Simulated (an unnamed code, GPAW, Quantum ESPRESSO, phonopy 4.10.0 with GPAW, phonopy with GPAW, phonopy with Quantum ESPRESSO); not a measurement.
# KSb3 (Pm-3m): zone-centre modes from displaced atoms, part 2 of 2

Aim: the zone-centre modes of KSb3 (Pm-3m) from the forces on displaced atoms, in more than one program.

Quantum ESPRESSO 7.5; DFT PBEsol, scalar-relativistic, plane waves, PseudoDojo norm-conserving pseudopotentials (first level; the others are named where they enter).

So far. Step 5 (Force constants by phonopy, Quantum ESPRESSO PBEsol …): The lowest optical mode at Γ lies at 32 cm⁻¹. Step 6 (Forces on displaced atoms, GPAW LDA): The largest force components lie between 0.042 and 0.11 eV/Å.

The structure was built from a prototype and need not be the compound's stable phase.

**7. From forces to phonons, GPAW LDA**

Level of this step: DFT LDA, scalar-relativistic, plane waves, GPAW PAW setups (phonopy 4.10.0 with GPAW).

phonons.py

```python
import numpy as np
import phonopy

ph = phonopy.load('phonopy_disp.yaml', produce_fc=False, is_nac=False)
f = np.load('forces.npy')
ph.forces = f - f.mean(axis=1, keepdims=True)
ph.produce_force_constants()
ph.symmetrize_force_constants()
ph.run_qpoints([[0, 0, 0]])
print('THz', np.round(ph.qpoints.frequencies[0], 3))
ph.set_irreps([0, 0, 0], degeneracy_tolerance=0.05)
ph.show_irreps()
```

The run is started by

```console
> python phonons.py
```

The log of the run:

```text
THz [-0.547 -0.547 -0.547 -0.     0.     0.     2.016  2.016  2.016  5.266
  5.266  5.266]

-------------------------------
  Irreducible representations
-------------------------------
q-point: [0. 0. 0.]
Point group: m-3m
Point group at q-point: m-3m

Original rotation matrices:

     1         2         3         4         5         6
 --------  --------  --------  --------  --------  --------
  1  0  0  -1  0  0   0 -1  0   0  1  0  -1  0  0   1  0  0
  0  1  0   0 -1  0   1  0  0  -1  0  0   0 -1  0   0  1  0
  0  0  1   0  0 -1   0  0  1   0  0 -1   0  0  1   0  0 -1

     7         8         9        10        11        12
 --------  --------  --------  --------  --------  --------
  0  1  0   0 -1  0   1  0  0  -1  0  0   0 -1  0   0  1  0
 -1  0  0   1  0  0   0 -1  0   0  1  0  -1  0  0   1  0  0
  0  0  1   0  0 -1   0  0 -1   0  0  1   0  0 -1   0  0  1

    13        14        15        16        17        18
 --------  --------  --------  --------  --------  --------
 -1  0  0   1  0  0   0  1  0   0 -1  0   0  0  1   0  0 -1
  0  1  0   0 -1  0   1  0  0  -1  0  0   1  0  0  -1  0  0
  0  0 -1   0  0  1   0  0 -1   0  0  1   0  1  0   0 -1  0

    19        20        21        22        23        24
 --------  --------  --------  --------  --------  --------
  0  0  1   0  0 -1   0  0  1   0  0 -1   0  0  1   0  0 -1
  0 -1  0   0  1  0  -1  0  0   1  0  0   0  1  0   0 -1  0
  1  0  0  -1  0  0   0 -1  0   0  1  0  -1  0  0   1  0  0

    25        26        27        28        29        30
 --------  --------  --------  --------  --------  --------
  0  0 -1   0  0  1   0  0 -1   0  0  1   0  0 -1   0  0  1
  1  0  0  -1  0  0   0 -1  0   0  1  0  -1  0  0   1  0  0
  0 -1  0   0  1  0  -1  0  0   1  0  0   0  1  0   0 -1  0

    31        32        33        34        35        36
 --------  --------  --------  --------  --------  --------
  0  0 -1   0  0  1   0  1  0   0 -1  0   1  0  0  -1  0  0
[...]
37        38        39        40        41        42
 --------  --------  --------  --------  --------  --------
[...]
43        44        45        46        47        48
 --------  --------  --------  --------  --------  --------
[...]
Transformation matrix:

 1.000  0.000  0.000
 0.000  1.000  0.000
 0.000  0.000  1.000

Rotation matrices after transformation matrix:

     E         i        C4        S4       C4^2       sgh
 --------  --------  --------  --------  --------  --------
[...]
C4        S4       C4^2       sgh       C2        sgd
 --------  --------  --------  --------  --------  --------
[...]
C4^2       sgh       C2        sgd       C3        S6
 --------  --------  --------  --------  --------  --------
[...]
C2        sgd       C3        S6        C4        S4
 --------  --------  --------  --------  --------  --------
[...]
C3        S6        C2        sgd       C3        S6
 --------  --------  --------  --------  --------  --------
[...]
C4        S4        C3        S6        C4        S4
 --------  --------  --------  --------  --------  --------
[...]
0  1  0   0 -1  0   0  0  1   0  0 -1   0  0  1   0  0 -1
  1  0  0  -1  0  0   1  0  0  -1  0  0   0 -1  0   0  1  0

    C3        S6        C2        sgd       C3        S6
 --------  --------  --------  --------  --------  --------
  0 -1  0   0  1  0  -1  0  0   1  0  0   0 -1  0   0  1  0
  0  0  1   0  0 -1   0  0  1   0  0 -1   0  0 -1   0  0  1
 -1  0  0   1  0  0   0  1  0   0 -1  0   1  0  0  -1  0  0

    C2        sgd       C3        S6        C4        S4
 --------  --------  --------  --------  --------  --------
 -1  0  0   1  0  0   0  1  0   0 -1  0   1  0  0  -1  0  0
  0  0 -1   0  0  1   0  0 -1   0  0  1   0  0 -1   0  0  1
  0 -1  0   0  1  0  -1  0  0   1  0  0   0  1  0   0 -1  0

Character table:

  1 (  -0.547): T1u
    ( 3,   0.0) ( 3, 180.0) ( 1,   0.0) ( 1, 180.0) ( 1, 180.0) ( 1,   0.0)
    ( 1,   0.0) ( 1, 180.0) ( 1, 180.0) ( 1,   0.0) ( 1, 180.0) ( 1,   0.0)
    ( 1, 180.0) ( 1,   0.0) ( 1, 180.0) ( 1,   0.0) ( 0,   0.0) ( 0,   0.0)
    ( 1, 180.0) ( 1,   0.0) ( 0,   0.0) ( 0,   0.0) ( 1,   0.0) ( 1, 180.0)
    ( 0,   0.0) ( 0,   0.0) ( 1, 180.0) ( 1,   0.0) ( 0,   0.0) ( 0,   0.0)
    ( 1,   0.0) ( 1, 180.0) ( 0,   0.0) ( 0,   0.0) ( 1,   0.0) ( 1, 180.0)
    ( 0,   0.0) ( 0,   0.0) ( 1, 180.0) ( 1,   0.0) ( 0,   0.0) ( 0,   0.0)
    ( 1, 180.0) ( 1,   0.0) ( 0,   0.0) ( 0,   0.0) ( 1,   0.0) ( 1, 180.0)

  4 (  -0.000): T1u
    ( 3,   0.0) ( 3, 180.0) ( 1,   0.0) ( 1, 180.0) ( 1, 180.0) ( 1,   0.0)
    ( 1,   0.0) ( 1, 180.0) ( 1, 180.0) ( 1,   0.0) ( 1, 180.0) ( 1,   0.0)
    ( 1, 180.0) ( 1,   0.0) ( 1, 180.0) ( 1,   0.0) ( 0,   0.0) ( 0,   0.0)
    ( 1, 180.0) ( 1,   0.0) ( 0,   0.0) ( 0,   0.0) ( 1,   0.0) ( 1, 180.0)
    ( 0,   0.0) ( 0,   0.0) ( 1, 180.0) ( 1,   0.0) ( 0,   0.0) ( 0,   0.0)
    ( 1,   0.0) ( 1, 180.0) ( 0,   0.0) ( 0,   0.0) ( 1,   0.0) ( 1, 180.0)
    ( 0,   0.0) ( 0,   0.0) ( 1, 180.0) ( 1,   0.0) ( 0,   0.0) ( 0,   0.0)
    ( 1, 180.0) ( 1,   0.0) ( 0,   0.0) ( 0,   0.0) ( 1,   0.0) ( 1, 180.0)

  7 (   2.016): T2u
[...]
10 (   5.266): T1u
    ( 3,   0.0) ( 3, 180.0) ( 1,   0.0) ( 1, 180.0) ( 1, 180.0) ( 1,   0.0)
    ( 1,   0.0) ( 1, 180.0) ( 1, 180.0) ( 1,   0.0) ( 1, 180.0) ( 1,   0.0)
    ( 1, 180.0) ( 1,   0.0) ( 1, 180.0) ( 1,   0.0) ( 0,   0.0) ( 0,   0.0)
    ( 1, 180.0) ( 1,   0.0) ( 0,   0.0) ( 0,   0.0) ( 1,   0.0) ( 1, 180.0)
    ( 0,   0.0) ( 0,   0.0) ( 1, 180.0) ( 1,   0.0) ( 0,   0.0) ( 0,   0.0)
    ( 1,   0.0) ( 1, 180.0) ( 0,   0.0) ( 0,   0.0) ( 1,   0.0) ( 1, 180.0)
    ( 0,   0.0) ( 0,   0.0) ( 1, 180.0) ( 1,   0.0) ( 0,   0.0) ( 0,   0.0)
    ( 1, 180.0) ( 1,   0.0) ( 0,   0.0) ( 0,   0.0) ( 1,   0.0) ( 1, 180.0)
```

Worked out from the results:

- highest optical zone-centre mode (no LO-TO term): 175.7 cm⁻¹
- lowest optical zone-centre mode: -18.23 cm⁻¹

No LO-TO term; unit eigenvectors of the mass-weighted matrix. Modes at Γ, with each element's share of the kinetic energy (negative means imaginary):

| mode | frequency (cm⁻¹) | symmetry | K % | Sb % |
| --- | --- | --- | --- | --- |
| 1 | -18.2 | T1u | 5 | 95 |
| 2 | -18.2 | T1u | 5 | 95 |
| 3 | -18.2 | T1u | 5 | 95 |
| 4 | 0.0 | T1u | 10 | 90 |
| 5 | 0.0 | T1u | 10 | 90 |
| 6 | 0.0 | T1u | 10 | 90 |
| 7 | 67.2 | T2u | 0 | 100 |
| 8 | 67.2 | T2u | 0 | 100 |
| 9 | 67.2 | T2u | 0 | 100 |
| 10 | 175.7 | T1u | 85 | 15 |
| 11 | 175.7 | T1u | 85 | 15 |
| 12 | 175.7 | T1u | 85 | 15 |

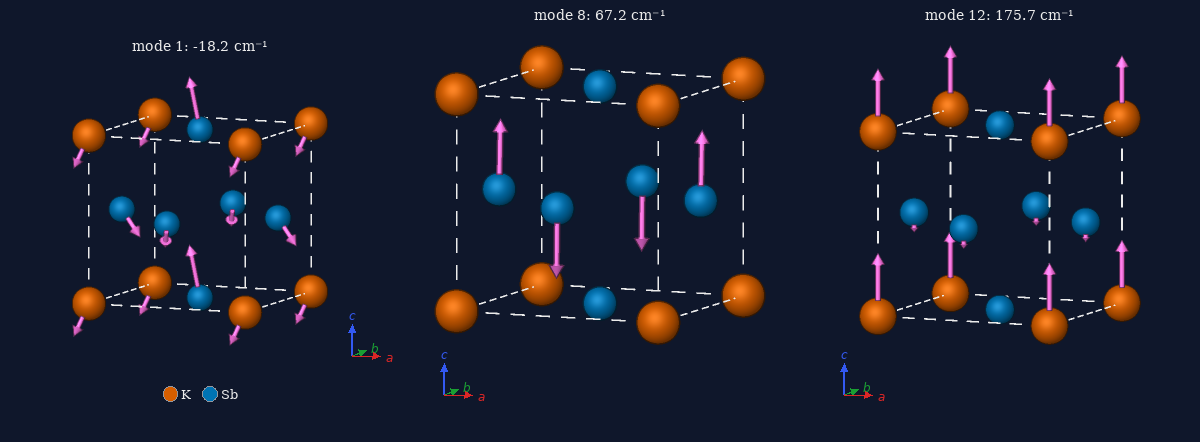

Displacement patterns of modes 1, 8 and 12 at Γ; arrows are exaggerated. Some periodic images of atoms are drawn too.

The highest optical mode goes from 182 cm⁻¹ in the first level to 176 cm⁻¹ in the same cell, which was relaxed with PBEsol and not with LDA. An imaginary mode of 18i cm⁻¹ appears.

**8. Side by side: Quantum ESPRESSO PBEsol PseudoDojo 72 (own cell) and GPAW LDA 500**

Both runs label their modes, so like is set beside like.

Worked out from the results:

| Quantity | Value |
| --- | --- |
| root-mean-square difference | 29.43 cm⁻¹ |
| largest difference | 50.2 cm⁻¹ |

Optical modes, paired by symmetry label. Frequencies side by side, by row:

| q (reciprocal lattice) | mode | Quantum ESPRESSO PBEsol PseudoDojo 72 (own cell) (cm⁻¹) | GPAW LDA 500 (cm⁻¹) |
| --- | --- | --- | --- |
| 0 0 0 | 4 | 31.97 | -18.23 |
| 0 0 0 | 5 | 31.97 | -18.23 |
| 0 0 0 | 6 | 31.97 | -18.23 |
| 0 0 0 | 7 | 73.37 | 67.25 |
| 0 0 0 | 8 | 73.37 | 67.25 |
| 0 0 0 | 9 | 73.37 | 67.25 |
| 0 0 0 | 10 | 182.1 | 175.7 |
| 0 0 0 | 11 | 182.1 | 175.7 |
| 0 0 0 | 12 | 182.1 | 175.7 |

The largest difference on the solved modes is 50.2 cm⁻¹, 28 % of the first level's highest frequency, on a mode that goes from 32 to 18i cm⁻¹.

**9. Displaced cells, GPAW LDA dzp**

Atomic orbitals (dzp) on a grid make a smaller and less complete basis than plane waves.

This step: DFT LDA, scalar-relativistic, numerical atomic orbitals (dzp), GPAW PAW setups (GPAW 26.7.0).

forces.py

```python
import os
import numpy as np
from ase.io import read, write
from gpaw import GPAW, FermiDirac
from glob import glob
from ase.parallel import parprint, world

def calculator(label):
    return GPAW(mode='lcao', basis='dzp', h=0.14, xc='LDA', kpts={'size': (10, 10, 10), 'gamma': True},
                occupations=FermiDirac(0.1), convergence={'density': 1e-7}, maxiter=200, txt=label + '.txt')

forces = []
for name in sorted(glob('POSCAR-*')):
    atoms = read(name, format='vasp')
    atoms.calc = calculator(name.replace('POSCAR', 'disp'))
    forces.append(atoms.get_forces())
    parprint(name, 'energy', round(atoms.get_potential_energy(), 6), 'eV  largest force', round(float(abs(forces[-1]).max()), 5), 'eV/A', flush=True)
if world.rank == 0:
    np.save('forces.npy', np.array(forces))
```

POSCAR

```
K  Sb
 1.0000000000000000
     4.7904187999999985    0.0000000000000000    0.0000000000000000
     0.0000000000000000    4.7904187999999985    0.0000000000000000
     0.0000000000000000    0.0000000000000000    4.7904187999999985
 K   Sb 
   1   3
Direct
  0.0000000000000000  0.0000000000000000  0.0000000000000000
  0.0000000000000000  0.5000000000000000  0.5000000000000000
  0.5000000000000000  0.0000000000000000  0.5000000000000000
  0.5000000000000000  0.5000000000000000  0.0000000000000000
```

displace.py

```python
import phonopy
from phonopy.interface.calculator import read_crystal_structure, write_supercells_with_displacements

cell, info = read_crystal_structure('POSCAR', interface_mode='vasp')
ph = phonopy.Phonopy(cell, supercell_matrix=[1, 1, 1], primitive_matrix='P')
ph.generate_displacements(distance=0.03)
write_supercells_with_displacements('vasp', ph.supercell, ph.supercells_with_displacements)
ph.save('phonopy_disp.yaml')
print(len(ph.supercells_with_displacements), 'displaced supercells of', len(ph.supercell), 'atoms')
```

The run is started by

```console
> python displace.py
> mpirun -n 4 gpaw python forces.py
```

The log of the run:

```text
POSCAR-001 energy -15.252288 eV  largest force 0.14943 eV/A
```

The run was cut off at its time limit.

The time allotted to this level ran out, so this level gives no phonons.

**10. All levels side by side**

Results are set side by side.

Optical modes at the zone centre, no LO-TO term. Levels:

| level | volume (Å³/atom) | highest (cm⁻¹) | median (cm⁻¹) | lowest optical (cm⁻¹) | imaginary modes |
| --- | --- | --- | --- | --- | --- |
| Quantum ESPRESSO PBEsol PseudoDojo 72 (own cell) | 27.48 | 182.1 | 73.4 | 32 | 0 |
| GPAW LDA 500 | 27.48 | 175.7 | 67.2 | -18.2 | 3 |

The highest mode spans 175.7 to 182.1 cm⁻¹ over the rows.

**11. Outcome**

* space group after relaxation: Pm-3m
* highest and lowest optical mode, Quantum ESPRESSO PBEsol PseudoDojo 72 (own cell): 182 and 32 cm⁻¹
* highest and lowest optical mode, GPAW LDA 500: 176 and -18 cm⁻¹
* highest optical zone-centre mode (no LO-TO term) (first level): 182.1 cm⁻¹

**Reading.** With Quantum ESPRESSO PBEsol the optical modes of KSb3 at the zone centre run from 32 to 182 cm⁻¹, so it is stable at Γ. In the first level's cell, GPAW LDA 500 misses Quantum ESPRESSO PBEsol PseudoDojo 72 by 16 % of its highest frequency (root mean square). Imaginary modes count as negative numbers here; near zero a small change of the force constants moves a frequency far, so these shares overstate differences in soft modes and another measure could rank the levels otherwise. The levels ran on unlike k meshes (10×10×10 and 8×8×8), which enters the differences in a metal. No phonons were obtained from GPAW LDA dzp. Only GPAW LDA 500 has imaginary modes at the zone centre. These are harmonic frequencies at zero temperature: anharmonic shifts and linewidths and thermal expansion are left out. Spin-orbit coupling is left out, which can matter for the heavy elements here. The functional closes or nearly closes the gap here, so the crystal was run with smearing as for a metal, whatever it is in nature. The unnamed code's run uses PAW files made for PBE under another functional. The structure is a hypothetical one, built on a prototype. The electrons are smeared by 0.1 eV in the forces, which acts like an electron temperature; in a metal or semimetal, modes can move by several per cent with it and with the k mesh.

[Host names and launcher messages were left out of these logs when they were recorded.]

[Logs are printed without paths, hosts, clocks, repeated set-up lines and the standing remarks that a program may print on its own settings, such as how far it seeks lower states.]

[Hosts, paths, dates, database ids (printed as entryN), source tags and the programs' standing remarks are cut or masked in the printed files.]
